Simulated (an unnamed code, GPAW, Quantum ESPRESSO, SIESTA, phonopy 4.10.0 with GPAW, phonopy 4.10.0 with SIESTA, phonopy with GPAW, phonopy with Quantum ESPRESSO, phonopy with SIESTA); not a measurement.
# NaMgBr3 (Pm-3m): zone-centre modes from displaced atoms, part 2 of 2

Aim: the zone-centre modes of NaMgBr3 (Pm-3m) from the forces on displaced atoms, in more than one program.

Quantum ESPRESSO 7.5; DFT LDA, scalar-relativistic, plane waves, JTH PAW pseudopotentials (first level; the others are named where they enter).

So far, highest optical zone-centre mode (no LO-TO term) (cm⁻¹): step 5 (force constants by phonopy, Quantum ESPRESSO LDA (own cell)) 251.

The structure was built from a prototype and need not be the compound's stable phase.

## 7. From forces to phonons, GPAW LDA

Level of this step: DFT LDA, scalar-relativistic, plane waves, GPAW PAW setups (phonopy 4.10.0 with GPAW).

The input, phonons.py:

```python
import numpy as np
import phonopy

ph = phonopy.load('phonopy_disp.yaml', produce_fc=False, is_nac=False)
f = np.load('forces.npy')
ph.forces = f - f.mean(axis=1, keepdims=True)
ph.produce_force_constants()
ph.symmetrize_force_constants()
ph.run_qpoints([[0, 0, 0]])
print('THz', np.round(ph.qpoints.frequencies[0], 3))
ph.set_irreps([0, 0, 0], degeneracy_tolerance=0.05)
ph.show_irreps()
```

Command:

```bash
python phonons.py
```

The program printed:

```text
THz [-2.461 -2.461 -2.461 -0.    -0.     0.     0.503  0.503  0.503  2.446
  2.446  2.446  7.485  7.485  7.485]

-------------------------------
  Irreducible representations
-------------------------------
q-point: [0. 0. 0.]
Point group: m-3m
Point group at q-point: m-3m

Original rotation matrices:

     1         2         3         4         5         6
 --------  --------  --------  --------  --------  --------
  1  0  0  -1  0  0   0 -1  0   0  1  0  -1  0  0   1  0  0
  0  1  0   0 -1  0   1  0  0  -1  0  0   0 -1  0   0  1  0
  0  0  1   0  0 -1   0  0  1   0  0 -1   0  0  1   0  0 -1

     7         8         9        10        11        12
 --------  --------  --------  --------  --------  --------
  0  1  0   0 -1  0   1  0  0  -1  0  0   0 -1  0   0  1  0
 -1  0  0   1  0  0   0 -1  0   0  1  0  -1  0  0   1  0  0
  0  0  1   0  0 -1   0  0 -1   0  0  1   0  0 -1   0  0  1

    13        14        15        16        17        18
 --------  --------  --------  --------  --------  --------
 -1  0  0   1  0  0   0  1  0   0 -1  0   0  0  1   0  0 -1
  0  1  0   0 -1  0   1  0  0  -1  0  0   1  0  0  -1  0  0
  0  0 -1   0  0  1   0  0 -1   0  0  1   0  1  0   0 -1  0

    19        20        21        22        23        24
 --------  --------  --------  --------  --------  --------
  0  0  1   0  0 -1   0  0  1   0  0 -1   0  0  1   0  0 -1
  0 -1  0   0  1  0  -1  0  0   1  0  0   0  1  0   0 -1  0
  1  0  0  -1  0  0   0 -1  0   0  1  0  -1  0  0   1  0  0

    25        26        27        28        29        30
 --------  --------  --------  --------  --------  --------
  0  0 -1   0  0  1   0  0 -1   0  0  1   0  0 -1   0  0  1
  1  0  0  -1  0  0   0 -1  0   0  1  0  -1  0  0   1  0  0
  0 -1  0   0  1  0  -1  0  0   1  0  0   0  1  0   0 -1  0

    31        32        33        34        35        36
 --------  --------  --------  --------  --------  --------
  0  0 -1   0  0  1   0  1  0   0 -1  0   1  0  0  -1  0  0
[...]
37        38        39        40        41        42
 --------  --------  --------  --------  --------  --------
[...]
43        44        45        46        47        48
 --------  --------  --------  --------  --------  --------
[...]
Transformation matrix:

 1.000  0.000  0.000
 0.000  1.000  0.000
 0.000  0.000  1.000

Rotation matrices after transformation matrix:

     E         i        C4        S4       C4^2       sgh
 --------  --------  --------  --------  --------  --------
[...]
C4        S4       C4^2       sgh       C2        sgd
 --------  --------  --------  --------  --------  --------
[...]
C4^2       sgh       C2        sgd       C3        S6
 --------  --------  --------  --------  --------  --------
[...]
C2        sgd       C3        S6        C4        S4
 --------  --------  --------  --------  --------  --------
[...]
C3        S6        C2        sgd       C3        S6
 --------  --------  --------  --------  --------  --------
[...]
C4        S4        C3        S6        C4        S4
 --------  --------  --------  --------  --------  --------
[...]
0  1  0   0 -1  0   0  0  1   0  0 -1   0  0  1   0  0 -1
  1  0  0  -1  0  0   1  0  0  -1  0  0   0 -1  0   0  1  0

    C3        S6        C2        sgd       C3        S6
 --------  --------  --------  --------  --------  --------
  0 -1  0   0  1  0  -1  0  0   1  0  0   0 -1  0   0  1  0
  0  0  1   0  0 -1   0  0  1   0  0 -1   0  0 -1   0  0  1
 -1  0  0   1  0  0   0  1  0   0 -1  0   1  0  0  -1  0  0

    C2        sgd       C3        S6        C4        S4
 --------  --------  --------  --------  --------  --------
 -1  0  0   1  0  0   0  1  0   0 -1  0   1  0  0  -1  0  0
  0  0 -1   0  0  1   0  0 -1   0  0  1   0  0 -1   0  0  1
  0 -1  0   0  1  0  -1  0  0   1  0  0   0  1  0   0 -1  0

Character table:

  1 (  -2.461): T1u
    ( 3,   0.0) ( 3, 180.0) ( 1,   0.0) ( 1, 180.0) ( 1, 180.0) ( 1,   0.0)
    ( 1,   0.0) ( 1, 180.0) ( 1, 180.0) ( 1,   0.0) ( 1, 180.0) ( 1,   0.0)
    ( 1, 180.0) ( 1,   0.0) ( 1, 180.0) ( 1,   0.0) ( 0,   0.0) ( 0,   0.0)
    ( 1, 180.0) ( 1,   0.0) ( 0,   0.0) ( 0,   0.0) ( 1,   0.0) ( 1, 180.0)
    ( 0,   0.0) ( 0,   0.0) ( 1, 180.0) ( 1,   0.0) ( 0,   0.0) ( 0,   0.0)
    ( 1,   0.0) ( 1, 180.0) ( 0,   0.0) ( 0,   0.0) ( 1,   0.0) ( 1, 180.0)
    ( 0,   0.0) ( 0,   0.0) ( 1, 180.0) ( 1,   0.0) ( 0,   0.0) ( 0,   0.0)
    ( 1, 180.0) ( 1,   0.0) ( 0,   0.0) ( 0,   0.0) ( 1,   0.0) ( 1, 180.0)

  4 (  -0.000): T1u
    ( 3,   0.0) ( 3, 180.0) ( 1,   0.0) ( 1, 180.0) ( 1, 180.0) ( 1,   0.0)
    ( 1,   0.0) ( 1, 180.0) ( 1, 180.0) ( 1,   0.0) ( 1, 180.0) ( 1,   0.0)
    ( 1, 180.0) ( 1,   0.0) ( 1, 180.0) ( 1,   0.0) ( 0,   0.0) ( 0,   0.0)
    ( 1, 180.0) ( 1,   0.0) ( 0,   0.0) ( 0,   0.0) ( 1,   0.0) ( 1, 180.0)
    ( 0,   0.0) ( 0,   0.0) ( 1, 180.0) ( 1,   0.0) ( 0,   0.0) ( 0,   0.0)
    ( 1,   0.0) ( 1, 180.0) ( 0,   0.0) ( 0,   0.0) ( 1,   0.0) ( 1, 180.0)
    ( 0,   0.0) ( 0,   0.0) ( 1, 180.0) ( 1,   0.0) ( 0,   0.0) ( 0,   0.0)
    ( 1, 180.0) ( 1,   0.0) ( 0,   0.0) ( 0,   0.0) ( 1,   0.0) ( 1, 180.0)

  7 (   0.503): T2u
[...]
10 (   2.446): T1u
[...]
13 (   7.485): T1u
    ( 3,   0.0) ( 3, 180.0) ( 1,   0.0) ( 1, 180.0) ( 1, 180.0) ( 1,   0.0)
    ( 1,   0.0) ( 1, 180.0) ( 1, 180.0) ( 1,   0.0) ( 1, 180.0) ( 1,   0.0)
    ( 1, 180.0) ( 1,   0.0) ( 1, 180.0) ( 1,   0.0) ( 0,   0.0) ( 0,   0.0)
    ( 1, 180.0) ( 1,   0.0) ( 0,   0.0) ( 0,   0.0) ( 1,   0.0) ( 1, 180.0)
    ( 0,   0.0) ( 0,   0.0) ( 1, 180.0) ( 1,   0.0) ( 0,   0.0) ( 0,   0.0)
    ( 1,   0.0) ( 1, 180.0) ( 0,   0.0) ( 0,   0.0) ( 1,   0.0) ( 1, 180.0)
    ( 0,   0.0) ( 0,   0.0) ( 1, 180.0) ( 1,   0.0) ( 0,   0.0) ( 0,   0.0)
    ( 1, 180.0) ( 1,   0.0) ( 0,   0.0) ( 0,   0.0) ( 1,   0.0) ( 1, 180.0)
```

Numbers from this step:

```yaml
highest_optical_zone_centre_mode_no_lo_to_term: 249.7 cm⁻¹
lowest_optical_zone_centre_mode: -82.1 cm⁻¹
```

No LO-TO term; unit eigenvectors of the mass-weighted matrix. The modes at Γ (shares of kinetic energy by element, %) (negative means imaginary):

| mode | frequency (cm⁻¹) | symmetry | Na % | Mg % | Br % |
| --- | --- | --- | --- | --- | --- |
| 1 | -82.1 | T1u | 88 | 0 | 12 |
| 2 | -82.1 | T1u | 88 | 0 | 12 |
| 3 | -82.1 | T1u | 88 | 0 | 12 |
| 4 | 0.0 | T1u | 8 | 8 | 84 |
| 5 | 0.0 | T1u | 8 | 8 | 84 |
| 6 | 0.0 | T1u | 8 | 8 | 84 |
| 7 | 16.8 | T2u | 0 | 0 | 100 |
| 8 | 16.8 | T2u | 0 | 0 | 100 |
| 9 | 16.8 | T2u | 0 | 0 | 100 |
| 10 | 81.6 | T1u | 4 | 28 | 68 |
| 11 | 81.6 | T1u | 4 | 28 | 68 |
| 12 | 81.6 | T1u | 4 | 28 | 68 |
| 13 | 249.7 | T1u | 0 | 63 | 37 |
| 14 | 249.7 | T1u | 0 | 63 | 37 |
| 15 | 249.7 | T1u | 0 | 63 | 37 |

The highest optical mode goes from 251.2 cm⁻¹ in the first level to 249.7 cm⁻¹ in the same cell.

## 8. Side by side: Quantum ESPRESSO LDA JTH PAW 50 (own cell) and GPAW LDA 650

Modes are matched by rank at each shared wavevector, so modes of unlike symmetry can be paired where their order differs.

Numbers from this step:

```yaml
root_mean_square_difference: 0.93 cm⁻¹
largest_difference: 1.53 cm⁻¹
```

Mode numbers are those of the first run; the acoustic modes at Γ are left out. Frequencies side by side, by row:

| q (reciprocal lattice) | mode | Quantum ESPRESSO LDA JTH PAW 50 (own cell) (cm⁻¹) | GPAW LDA 650 (cm⁻¹) |
| --- | --- | --- | --- |
| 0 0 0 | 1 | -81.26 | -82.1 |
| 0 0 0 | 2 | -81.26 | -82.1 |
| 0 0 0 | 3 | -81.26 | -82.1 |
| 0 0 0 | 7 | 16.4 | 16.78 |
| 0 0 0 | 8 | 16.4 | 16.78 |
| 0 0 0 | 9 | 16.4 | 16.78 |
| 0 0 0 | 10 | 81.07 | 81.6 |
| 0 0 0 | 11 | 81.07 | 81.6 |
| 0 0 0 | 12 | 81.07 | 81.6 |
| 0 0 0 | 13 | 251.2 | 249.7 |
| 0 0 0 | 14 | 251.2 | 249.7 |
| 0 0 0 | 15 | 251.2 | 249.7 |

The largest difference on the solved modes is 1.53 cm⁻¹, 0.61 % of the first level's highest frequency.

## 9. Forces on displaced atoms, SIESTA LDA DZP

Strictly confined atomic orbitals (DZP) keep the basis small; forces then carry an error of the basis and a ripple from the real-space grid.

This step: DFT LDA, numerical atomic orbitals (DZP), PseudoDojo norm-conserving pseudopotentials converted to PSML (SIESTA 5.4.2).

The input, forces.py:

```python
import os
import numpy as np
from ase.io import read, write
from ase.units import Rydberg
from ase.calculators.siesta import Siesta
from ase.calculators.siesta.parameters import Species
from glob import glob

def calculator(label):
    return Siesta(label='siesta', directory=label, command='mpirun -n 4 siesta < PREFIX.fdf > PREFIX.out', xc='PW92', basis_set='DZP',
                  energy_shift=0.02 * Rydberg, mesh_cutoff=800 * Rydberg, spin='non-polarized', pseudo_path=os.path.abspath('pseudo'), symlink_pseudos=True,
                  species=[Species(symbol=e, basis_set='DZP', pseudopotential=e + '.psml') for e in ['Na', 'Mg', 'Br']],
                  fdf_arguments={'kgrid.MonkhorstPack': ['4 0 0 0.0', '0 4 0 0.0', '0 0 4 0.0'], 'SCF.DM.Tolerance': 1e-6, 'MaxSCFIterations': 200, 'SCF.MustConverge': True,
                                 'ElectronicTemperature': '0.01 eV', 'SCF.Mixer.Weight': 0.2, 'SCF.Mixer.History': 8, 'Diag.ParallelOverK': True,
                                 'Grid.CellSampling': ['0.5 0.5 0.0', '0.5 0.0 0.5', '0.0 0.5 0.5']})

forces = []
for name in sorted(glob('POSCAR-*')):
    atoms = read(name, format='vasp')
    atoms.calc = calculator(name.replace('POSCAR', 'disp'))
    forces.append(atoms.get_forces())
    print(name, 'energy', round(atoms.get_potential_energy(), 6), 'eV  largest force', round(float(abs(forces[-1]).max()), 5), 'eV/A', flush=True)
np.save('forces.npy', np.array(forces))
```

The input, POSCAR:

```
Na Mg Br
 1.0000000000000000
     5.1554729000000012    0.0000000000000000    0.0000000000000000
     0.0000000000000000    5.1554729000000012    0.0000000000000000
     0.0000000000000000    0.0000000000000000    5.1554729000000012
 Na  Mg  Br 
   1   1   3
Direct
  0.0000000000000000  0.0000000000000000  0.0000000000000000
  0.5000000000000000  0.5000000000000000  0.5000000000000000
  0.5000000000000000  0.5000000000000000  0.0000000000000000
  0.5000000000000000  0.0000000000000000  0.5000000000000000
  0.0000000000000000  0.5000000000000000  0.5000000000000000
```

The input, displace.py:

```python
import phonopy
from phonopy.interface.calculator import read_crystal_structure, write_supercells_with_displacements

cell, info = read_crystal_structure('POSCAR', interface_mode='vasp')
ph = phonopy.Phonopy(cell, supercell_matrix=[1, 1, 1], primitive_matrix='P')
ph.generate_displacements(distance=0.02)
write_supercells_with_displacements('vasp', ph.supercell, ph.supercells_with_displacements)
ph.save('phonopy_disp.yaml')
print(len(ph.supercells_with_displacements), 'displaced supercells of', len(ph.supercell), 'atoms')
```

Command:

```bash
python displace.py
python forces.py
```

The program printed:

```text
POSCAR-001 energy -4143.244219 eV  largest force 0.00425 eV/A
POSCAR-002 energy -4143.24342 eV  largest force 0.10252 eV/A
POSCAR-003 energy -4143.243445 eV  largest force 0.10904 eV/A
```

Numbers from this step:

* net force left over, by displaced cell: 3.30e-4, 1.00e-4, 1.00e-4 eV/Å

The largest force components lie between 0.0043 and 0.11 eV/Å; forces this small want a tight SCF.

## 10. Force constants by phonopy, SIESTA LDA DZP

phonons.py is that of step 7.

Command:

```bash
python phonons.py
```

The program printed:

```text
THz [-1.241 -1.241 -1.241 -0.76  -0.76  -0.76  -0.    -0.     0.     2.068
  2.068  2.068  7.898  7.898  7.898]

-------------------------------
  Irreducible representations
-------------------------------
q-point: [0. 0. 0.]
Point group: m-3m
Point group at q-point: m-3m

Original rotation matrices:

     1         2         3         4         5         6
 --------  --------  --------  --------  --------  --------
  1  0  0  -1  0  0   0 -1  0   0  1  0  -1  0  0   1  0  0
  0  1  0   0 -1  0   1  0  0  -1  0  0   0 -1  0   0  1  0
  0  0  1   0  0 -1   0  0  1   0  0 -1   0  0  1   0  0 -1

     7         8         9        10        11        12
 --------  --------  --------  --------  --------  --------
[...]
13        14        15        16        17        18
 --------  --------  --------  --------  --------  --------
[...]
37        38        39        40        41        42
[...]
43        44        45        46        47        48
[...]
Transformation matrix:

 1.000  0.000  0.000
 0.000  1.000  0.000
[...]
C2        sgd       C3        S6        C4        S4
[...]
C3        S6        C2        sgd       C3        S6
[...]
C4        S4        C3        S6        C4        S4
[...]
C3        S6        C2        sgd       C3        S6
 --------  --------  --------  --------  --------  --------
[...]
C2        sgd       C3        S6        C4        S4
 --------  --------  --------  --------  --------  --------
[...]
0  0 -1   0  0  1   0  0 -1   0  0  1   0  0 -1   0  0  1
  0 -1  0   0  1  0  -1  0  0   1  0  0   0  1  0   0 -1  0

Character table:

  1 (  -1.241): T1u
    ( 3,   0.0) ( 3, 180.0) ( 1,   0.0) ( 1, 180.0) ( 1, 180.0) ( 1,   0.0)
    ( 1,   0.0) ( 1, 180.0) ( 1, 180.0) ( 1,   0.0) ( 1, 180.0) ( 1,   0.0)
    ( 1, 180.0) ( 1,   0.0) ( 1, 180.0) ( 1,   0.0) ( 0,   0.0) ( 0,   0.0)
[...]
4 (  -0.760): T2u
[...]
7 (   0.000): T1u
[...]
10 (   2.068): T1u
[...]
13 (   7.898): T1u
[...]
( 0,   0.0) ( 0,   0.0) ( 1, 180.0) ( 1,   0.0) ( 0,   0.0) ( 0,   0.0)
    ( 1, 180.0) ( 1,   0.0) ( 0,   0.0) ( 0,   0.0) ( 1,   0.0) ( 1, 180.0)
```

Numbers from this step:

```
highest optical zone-centre mode (no LO-TO term) : 263.4 cm⁻¹
lowest optical zone-centre mode                  : -41.39 cm⁻¹
```

No LO-TO term; unit eigenvectors of the mass-weighted matrix. The modes at Γ (shares of kinetic energy by element, %) (negative means imaginary):

| mode | frequency (cm⁻¹) | symmetry | Na % | Mg % | Br % |
| --- | --- | --- | --- | --- | --- |
| 1 | -41.4 | T1u | 63 | 6 | 31 |
| 2 | -41.4 | T1u | 63 | 6 | 31 |
| 3 | -41.4 | T1u | 63 | 6 | 31 |
| 4 | -25.3 | T2u | 0 | 0 | 100 |
| 5 | -25.3 | T2u | 0 | 0 | 100 |
| 6 | -25.3 | T2u | 0 | 0 | 100 |
| 7 | 0.0 | T1u | 8 | 8 | 84 |
| 8 | 0.0 | T1u | 8 | 8 | 84 |
| 9 | 0.0 | T1u | 8 | 8 | 84 |
| 10 | 69.0 | T1u | 29 | 23 | 48 |
| 11 | 69.0 | T1u | 29 | 23 | 48 |
| 12 | 69.0 | T1u | 29 | 23 | 48 |
| 13 | 263.4 | T1u | 0 | 63 | 37 |
| 14 | 263.4 | T1u | 0 | 63 | 37 |
| 15 | 263.4 | T1u | 0 | 63 | 37 |

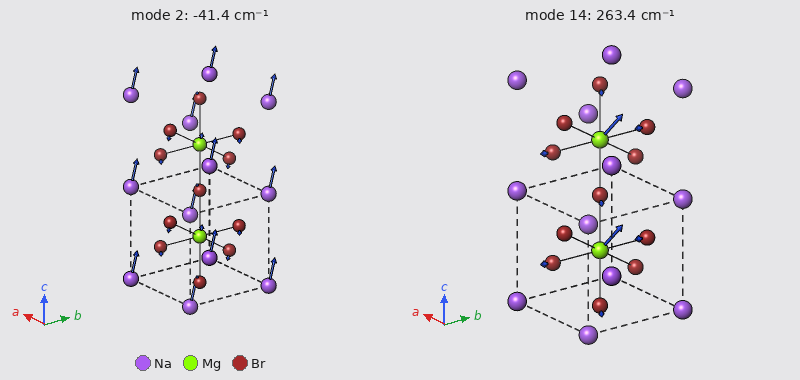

Displacement patterns of modes 2 and 14 at Γ; arrows are exaggerated. 1×1×2 cells are drawn. Some periodic images of atoms are drawn too.

The highest optical mode goes from 251 cm⁻¹ in the first level to 263 cm⁻¹ in the same cell.

## 11. The two compared: Quantum ESPRESSO LDA JTH PAW 50 (own cell) and SIESTA LDA DZP

Numbers from this step:

| Item | Value |
| --- | --- |
| root-mean-square difference | 30.12 cm⁻¹ |
| largest difference | 41.74 cm⁻¹ |

Optical modes, paired by symmetry label. Frequencies side by side, by row:

| q (reciprocal lattice) | mode | Quantum ESPRESSO LDA JTH PAW 50 (own cell) (cm⁻¹) | SIESTA LDA DZP (cm⁻¹) |
| --- | --- | --- | --- |
| 0 0 0 | 1 | -81.26 | -41.39 |
| 0 0 0 | 2 | -81.26 | -41.39 |
| 0 0 0 | 3 | -81.26 | -41.39 |
| 0 0 0 | 7 | 16.4 | -25.34 |
| 0 0 0 | 8 | 16.4 | -25.34 |
| 0 0 0 | 9 | 16.4 | -25.34 |
| 0 0 0 | 10 | 81.07 | 68.97 |
| 0 0 0 | 11 | 81.07 | 68.97 |
| 0 0 0 | 12 | 81.07 | 68.97 |
| 0 0 0 | 13 | 251.2 | 263.4 |
| 0 0 0 | 14 | 251.2 | 263.4 |
| 0 0 0 | 15 | 251.2 | 263.4 |

The largest difference on the solved modes is 41.7 cm⁻¹, 17 % of the first level's highest frequency, on a mode that goes from 16 to 25i cm⁻¹.

## 12. All levels side by side

Results are set side by side.

Optical modes at the zone centre, no LO-TO term. Levels:

| level | volume (Å³/atom) | highest (cm⁻¹) | median (cm⁻¹) | lowest optical (cm⁻¹) | imaginary modes |
| --- | --- | --- | --- | --- | --- |
| Quantum ESPRESSO LDA JTH PAW 50 (own cell) | 27.41 | 251.2 | 48.7 | -81.3 | 3 |
| GPAW LDA 650 | 27.41 | 249.7 | 49.2 | -82.1 | 3 |
| SIESTA LDA DZP | 27.41 | 263.4 | 21.8 | -41.4 | 6 |

The highest mode spans 249.7 to 263.4 cm⁻¹ over the rows.

## 13. What came out

```json
{
  "space group after relaxation": "Pm-3m",
  "highest and lowest optical mode, Quantum ESPRESSO LDA JTH PAW 50 (own cell)": "251 and -81 cm⁻¹",
  "highest and lowest optical mode, GPAW LDA 650": "250 and -82 cm⁻¹",
  "highest and lowest optical mode, SIESTA LDA DZP": "263 and -41 cm⁻¹",
  "highest optical zone-centre mode (no LO-TO term) (first level)": "251.2 cm⁻¹"
}
```

What this shows: With Quantum ESPRESSO LDA the optical modes of NaMgBr3 at the zone centre run from 81i to 251 cm⁻¹, so the structure is a saddle point at this level. Without the LO-TO term the highest polar mode is the transverse one. In the first level's cell, GPAW LDA 650 misses Quantum ESPRESSO LDA JTH PAW 50 by 0.37 %, and SIESTA LDA DZP, the farthest, misses it by 12 % of its highest frequency (root mean square). GPAW LDA 650 and SIESTA LDA DZP stand 12 % apart by the same measure. Imaginary modes count as negative numbers here; near zero a small change of the force constants moves a frequency far, so these shares overstate differences in soft modes and another measure could rank the levels otherwise. Where modes are paired by rank, a crossing of modes can hide larger changes than these shares show. Every level has imaginary modes at the zone centre, so this structure is a saddle point. No LO-TO term was added to the displaced-cell results, so polar modes near Γ lack their splitting. These are harmonic frequencies at zero temperature: anharmonic shifts and linewidths and thermal expansion are left out. The unnamed code's run uses PAW files made for PBE under another functional. The structure is a hypothetical one, built on a prototype.

[Host names and launcher messages were left out of these logs when they were recorded.]

[Logs are printed without paths, hosts, clocks, repeated set-up lines and the standing remarks that a program may print on its own settings, such as how far it seeks lower states.]

[Hosts, paths, dates, database ids (printed as entryN), source tags and the programs' standing remarks are cut or masked in the printed files.]
